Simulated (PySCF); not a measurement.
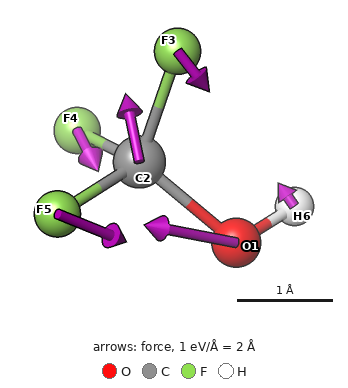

Starting geometry of CHF3O with the computed forces as purple arrows. A ball-and-stick model, seen at a tilt.

The start comes from GFN2-xTB. Its atoms were then displaced at random by about 0.01 Å.

Method: PBE0-D3(BJ)/def2-TZVP geometry optimisation, gas phase in PySCF 2.14.0, density-fitted response routines. 

Question: What follows when this structure is relaxed?

Answer: It isn't relaxed: the largest force vector, on O1, is 0.61 eV/Å. The final displacements follow the starting forces only in part (cosine between the two patterns 0.60). The largest move after the best rigid fit is that of H6, 0.032 Å. By element the largest moves are H 0.032 Å, F 0.028 Å, O 0.018 Å, C 0.009 Å. Among the contacts that change: O1–C2 1.349 → 1.341 Å, C2–F4 1.347 → 1.340 Å, C2–F5 1.325 → 1.319 Å, C2–F3 1.344 → 1.340 Å. Over 9 geometry steps the energy falls by 0.016 eV.

Cost: the PBE0-D3(BJ)/def2-TZVP geometry optimisation behind this (6 atoms in its input) took 1.9 min (wall time) on one thread of Arm Neoverse N1, with a peak memory of 0.65 GiB. The host was shared, so the time is rough.
